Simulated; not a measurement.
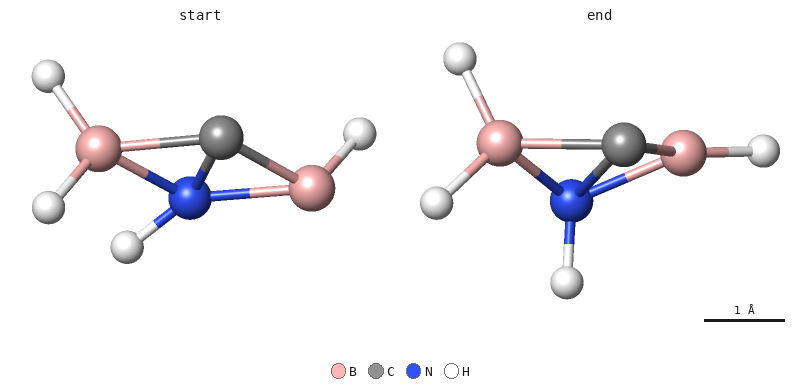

The structure of CH$_{4}$B$_{2}$N (charge −1) before (left) and after (right) a relaxation, at one scale.

The picture is a ball-and-stick view, seen at a tilt.



Level of theory: RKS PBE-D4/def2-SVPD. (force threshold 0.03 eV/Å; at most 250 steps)

**Describe what moved and what it gained.**

The energy falls by 3.449 eV in 12 geometry steps. The largest force component goes from 5.7 to 0.01 eV/Å. The largest move after the best rigid fit is that of an H atom, 0.67 Å. Largest moves by element: H 0.67 Å, B 0.59 Å, N 0.32 Å, C 0.25 Å. Among the contacts that change: C–N 1.325 → 1.743 Å, B–C 1.559 → 1.435 Å, B–C 1.559 → 1.603 Å, B–N 1.547 → 1.583 Å. Among the angles between lasting bonds that change: B–N–H 75.8° → 111.6°, C–B–H 119.7° → 154.8°, B–N–H 146.7° → 115.2°.

Timing: the run behind this (8 atoms in its input) needed 22 s of wall time on 2 threads of Arm Neoverse V2. The command was `dft run in.yaml --threads 2 --pin off --events-out ev --progress --plain --max-ram 4352MiB`. The host was shared, and the program was a development build.
